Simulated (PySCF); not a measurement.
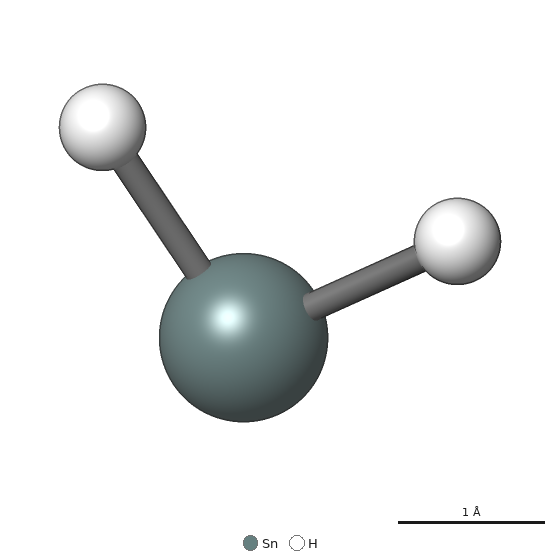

The picture shows a molecular structure as a ball-and-stick model. Every bond is drawn as one stick, whatever its order.

State: charge −1, doublet.

> What is the molecular formula?

SnH2(-), 3 atoms: 1 tin and 2 hydrogen.

> What is the point group of this geometry?

C2v.

> How many bonds of each kind are drawn?

2 Sn–H. Sticks follow a distance rule.

The parts below concern this one geometry. Atoms keep their numbers from picture to picture. Computed geometry: PBE0/def2-TZVPD with core potentials optimisation.

**Geometry**

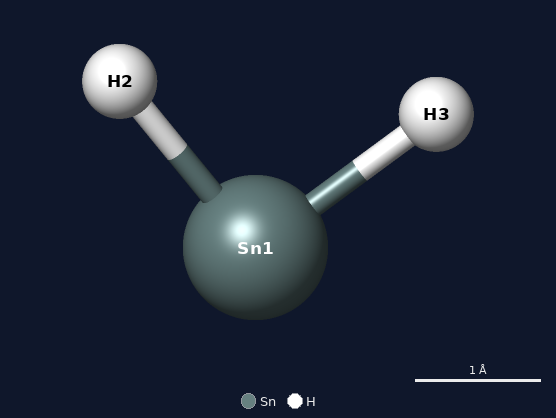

Numbered structure.

> Describe the coordination of atom 1.

Sn1 has 2 neighbours (H2 at 1.80, H3 at 1.80 Å); the arrangement is bent.

**Spin distribution**

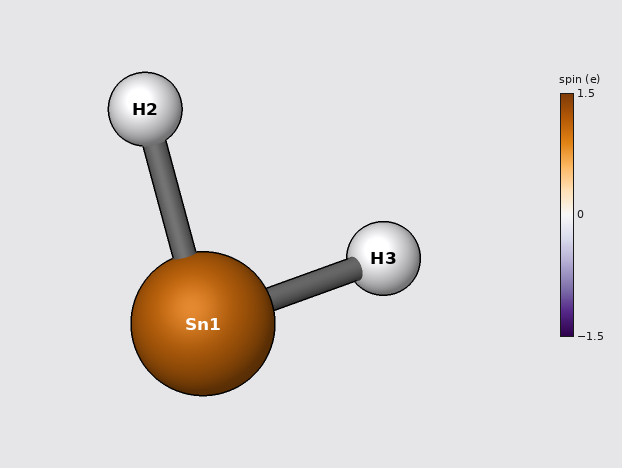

Atoms are coloured by their Mulliken spin populations. Method: UKS-based PBE0, Sn def2-TZVPD with ECP28, H def2-TZVPD; scalar-relativistic core potentials; density fitting (PySCF 2.14.0).

Give the Mulliken spin populations atom by atom.

```csv
atom,value (e)
Sn1,1.12
H2,−0.06
H3,−0.06
```

**Electronic properties**

Level of theory: UKS-based PBE0, Sn def2-TZVPD with ECP28, H def2-TZVPD; scalar-relativistic core potentials; density fitting (PySCF 2.14.0).

> Estimate the harmonic zero-point energy.

23.1 kJ/mol.

> Estimate the ⟨S²⟩ of the determinant.

0.755.

> What is the ideal-gas entropy at 298 K (rigid rotor, harmonic)?

236.0 J/(mol K).

> Estimate the mean static polarisability.

110.9 bohr³.

**Vibrations**

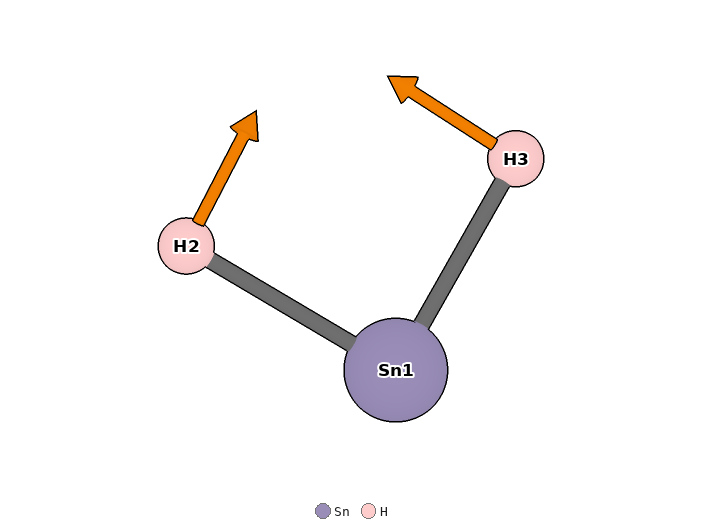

The arrows show one normal mode. Harmonic vibrations computed with UKS-based PBE0, Sn def2-TZVPD with ECP28, H def2-TZVPD; scalar-relativistic core potentials; density fitting (PySCF 2.14.0) at a stationary point of the same level.

> What kind of motion is it?

Mostly H–Sn–H bending.

> Estimate its harmonic wavenumber.

747 cm⁻¹, symmetry a1 in C2v, infrared intensity 100 km/mol; it is mode 1 of 3 counted from the lowest.

Mulliken values depend strongly on the basis set.

Timing: the PySCF run behind this (3 atoms in its input) took 15 s on 2 threads of Arm Neoverse V1. The host was shared with other jobs, which can slow a run.
